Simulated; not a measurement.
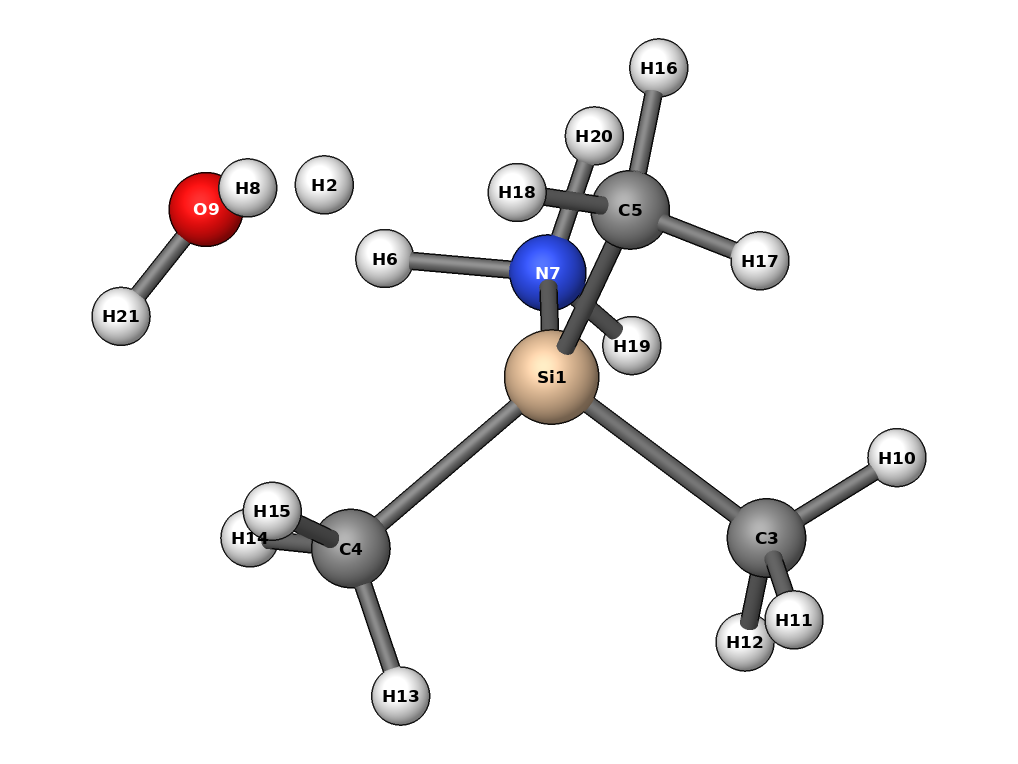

The questions are on Mulliken charges. Geometry: start. Method: RKS PBE0-D4/def2-SVP.

Q: Which atom carries the highest charge (most positive or least negative)?

A: Si1 (0.52 e).

Q: And the lowest?

A: O9 (−0.43 e).

Give the Mulliken charges atom by atom.

```json
{"atom": "Si1", "value (e)": "0.52"}
{"atom": "H2", "value (e)": "−0.33"}
{"atom": "C3", "value (e)": "−0.34"}
{"atom": "C4", "value (e)": "−0.28"}
{"atom": "C5", "value (e)": "−0.28"}
{"atom": "H6", "value (e)": "0.22"}
{"atom": "N7", "value (e)": "−0.32"}
{"atom": "H8", "value (e)": "0.19"}
{"atom": "O9", "value (e)": "−0.43"}
{"atom": "H10", "value (e)": "0.05"}
{"atom": "H11", "value (e)": "0.06"}
{"atom": "H12", "value (e)": "0.05"}
{"atom": "H13", "value (e)": "0.06"}
{"atom": "H14", "value (e)": "0.04"}
{"atom": "H15", "value (e)": "0.08"}
{"atom": "H16", "value (e)": "0.06"}
{"atom": "H17", "value (e)": "0.06"}
{"atom": "H18", "value (e)": "0.09"}
{"atom": "H19", "value (e)": "0.15"}
{"atom": "H20", "value (e)": "0.17"}
{"atom": "H21", "value (e)": "0.16"}
```

Mulliken values depend strongly on the basis set and can even reverse the polarity of a bond.

The PBE0-D4/def2-SVP run behind this (21 atoms in its input) took 97 s (wall time) on one NVIDIA H100 GPU, with 4 threads of AMD EPYC 7R13. The command was `dft run in.yaml --threads 4 --pin off --events-out ev --progress --plain --max-ram 66560MiB --backend cuda --devices 0, --max-vram 37GiB`. The host and GPU were shared with other jobs. The program was a development build.
